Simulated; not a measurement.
# KBiO₃: crystal structure

KBiO₃ in the cubic space group Pm3̄m; a = 4.203 Å. This is the relaxed structure, by PBEsol.

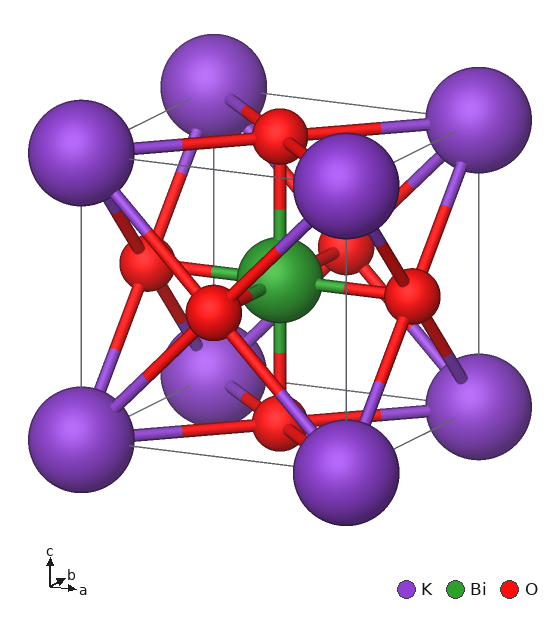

The picture shows more atoms than one cell owns: a corner is shared by eight cells, an edge by four and a face by two. That gives:

```
element        place  drawn  share of each  atoms
      K  at a corner      8            1/8      1
     Bi       inside      1              1      1
      O    on a face      6            1/2      3
```

So the cell holds 1 K, 1 Bi and 3 O, which is one formula unit of KBiO₃.

Its volume is 74.25 Å³ and the atoms in it weigh 296.08 u, so the density is 296.08 × 1.6605 / 74.25 = 6.62 g/cm³.

The structure was constructed for the calculation and doesn't come from an experiment.

The run (cell relaxation, PBEsol, KBiO3, 5 atoms, k-mesh 8×8×8, cutoff 420 eV) took 2.4 s on 4 threads of Arm Neoverse V2, shared host.
